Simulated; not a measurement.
**CH4SSi (SMILES C1[SiH2]S1): density, localisation and related maps**

The calculation's input:

```
crystal:
  periodic: [false, false, false]
  atoms:
    - {symbol: C, position_ang: [-0.707742, -0.124068, -0.604372]}
    - {symbol: Si, position_ang: [0.728362, 0.212624, 0.494695]}
    - {symbol: S, position_ang: [-0.558011, -1.411894, 0.731939]}
    - {symbol: H, position_ang: [-0.544508, -0.521570, -1.601389]}
    - {symbol: H, position_ang: [-1.607156, 0.477986, -0.519051]}
    - {symbol: H, position_ang: [0.653011, 1.328728, 1.461743]}
    - {symbol: H, position_ang: [2.097246, -0.029706, -0.009266]}
basis:
  gaussian: {orbitals: def2-TZVPP}
hamiltonian: {xc: pbe0, dispersion: d4}
output: {orbitals: {seedname: orbitals}}
```

Launched as:

```sh
dft run in.yaml --threads 2 --pin off --events-out ev --progress --plain --max-ram 4352MiB
```

Geometry: PBE0-D4/def2-TZVP.

Theory: RKS PBE0-D4/def2-TZVPP.

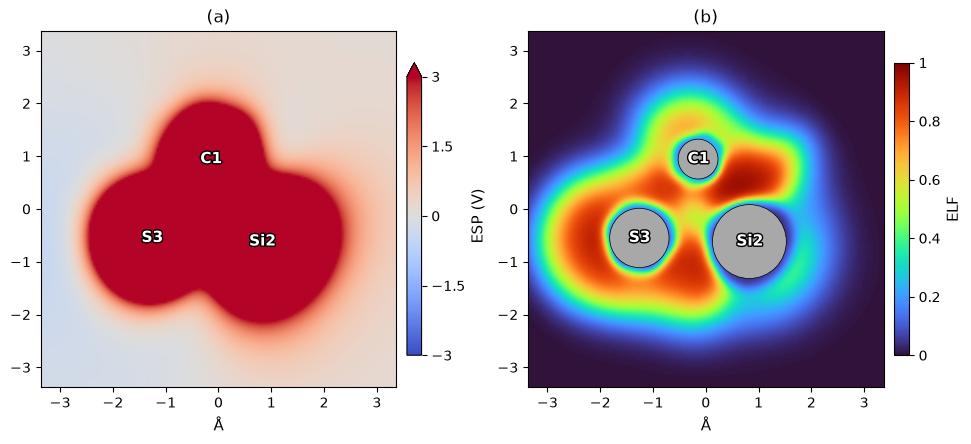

Figure 1. (a) electrostatic potential; (b) ELF on the plane of atoms C1, Si2 and S3. Grey discs cover the atomic cores in the ELF map.

What do the fields say about this system?

The plane passes through C, Si and S nuclei. C–Si (1.84 Å): the ELF peaks at about 0.90 between the atoms (a covalent bond). C–S (1.86 Å): the ELF peaks at about 0.85 between the atoms (a shared electron pair). Si–S (2.09 Å): the ELF peaks at about 0.75 between the atoms, as expected for a shared electron pair. The ELF also peaks beside S3, away from the bonds: lone-pair regions. In this plane, outside the dense part of the molecule, the potential is most negative (−0.4 V) near S3.

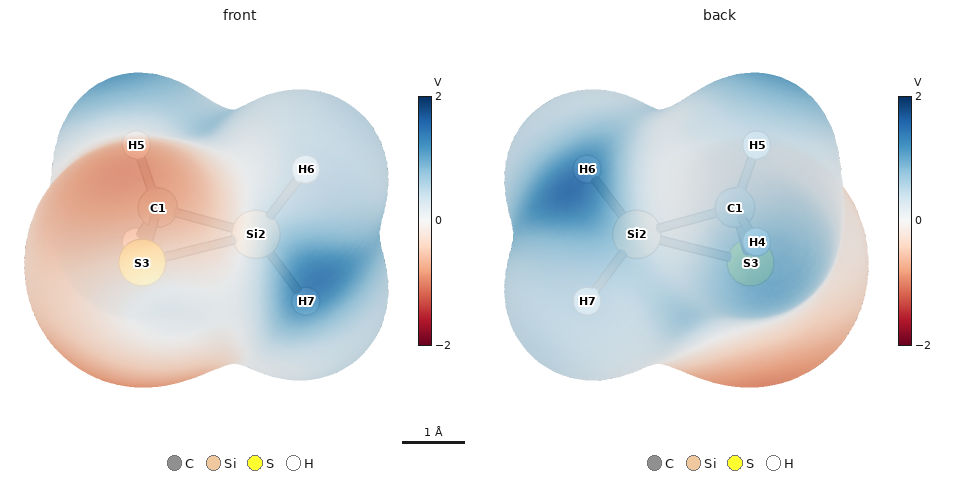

Figure 2. The molecular electrostatic potential painted on the density surface at 0.002 e/bohr³, seen from the front and from behind; the colour scale runs from red (negative) to blue (positive).

Which sites attract a positive test charge, and which a negative one?

A positive charge is drawn to the negative regions and a negative charge to the positive ones. The most negative region (about −0.9 V) lies over S3, the most positive (about +1.5 V) over Si2.

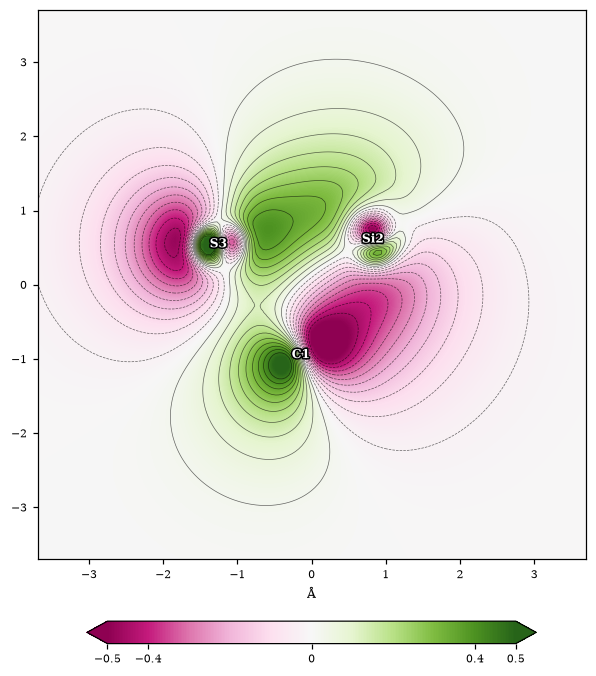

Figure 3. The HOMO−1 on the plane of atoms C1, S3 and Si2 (values in Å⁻³ᐟ²; the overall sign is arbitrary).

What is the character of this orbital?

Its weight (Hirshfeld) is mainly on S3 (about 40 %), Si2 (about 30 %) and C1 (about 25 %). Its energy is −7.92 eV.

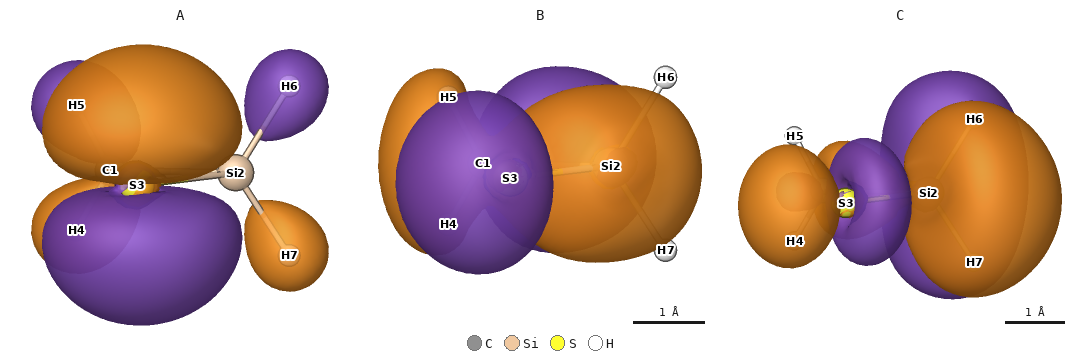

Figure 4. Three frontier orbitals at ±0.08 Å⁻³ᐟ² (orange and purple are the two phases), in no order.

Order the three orbitals by energy and name them.

B is the HOMO−1 (−7.92 eV). By Hirshfeld shares it lies mainly on S3 (about 40 %), Si2 (about 30 %) and C1 (about 25 %). A is the HOMO (−6.98 eV). By Hirshfeld shares it lies mainly on S3 (about 75 %) and C1 (about 5 %); largely a lone pair of S3. C is the LUMO (−0.39 eV). Its weight (Hirshfeld) is mainly on Si2 (about 55 %), S3 (about 20 %), H7 (about 5 %), H6 (about 5 %) and C1 (about 5 %).

What is the HOMO–LUMO gap?

6.59 eV between the orbital energies.

The PBE0-D4/def2-TZVPP single point behind this (7 atoms in its input) needed 2.8 s of wall time on 2 threads of AMD EPYC 7R43. The host was shared with other jobs. The program was a development build.
